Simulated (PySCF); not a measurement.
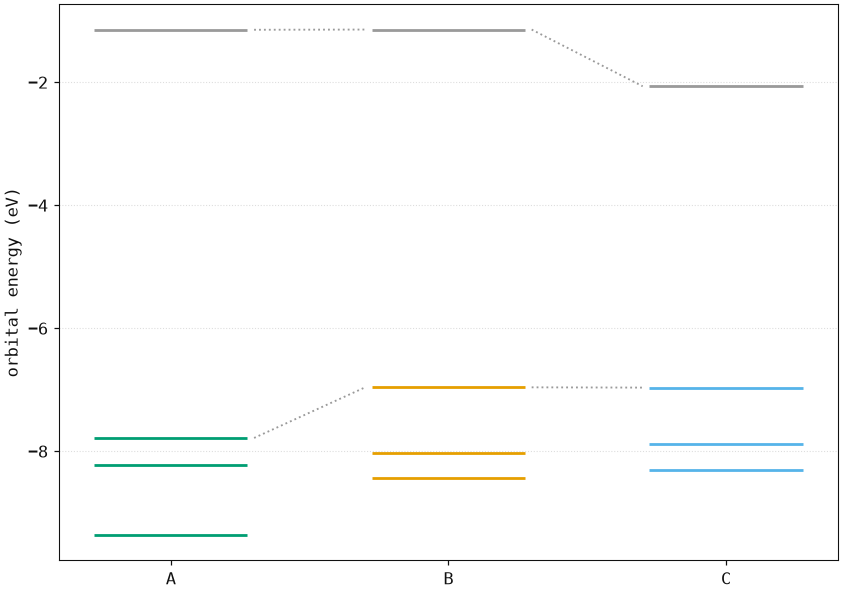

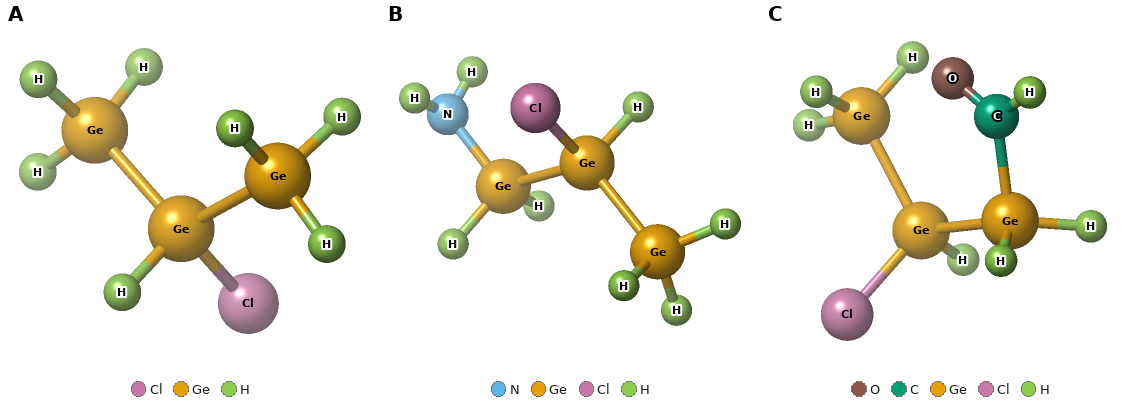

Related molecules: A is Ge₃H₇Cl, SMILES [Cl][GeH]([GeH3])[GeH3], singlet; B is Ge₃NH₈Cl, SMILES [NH2][GeH2][Ge@@H]([Cl])[GeH3], singlet; C is CH₇ClGe₃O, SMILES O=[CH][GeH2][Ge@@H]([Cl])[GeH3], singlet. Frontier orbital energies, B3LYP/def2-SVPD, PySCF, at a GFN2-xTB geometry (no frequency check); drawn are at most three filled levels and, in grey, the LUMO with any level within 0.03 eV of it; dotted lines join the HOMOs and the LUMOs.

Q: What does the change do to the frontier levels?

A: From A to B the HOMO rises by 0.82 eV and the LUMO hardly moves, so the separation goes from 6.64 to 5.82 eV. From A to C the HOMO rises by 0.82 eV and the LUMO falls by 0.92 eV, so the separation goes from 6.64 to 4.90 eV.

Limits of at least one run: one conformer of a flexible molecule; the tight-binding geometry is rougher than a DFT one and adds to the error.

Run times: 3 timed runs behind this (TDDFT B3LYP/def2-SVPD; inputs of 11 to 13 atoms) took 46 to 69 s of wall time each, on one thread of Arm Neoverse V2. The hosts were shared with other jobs.
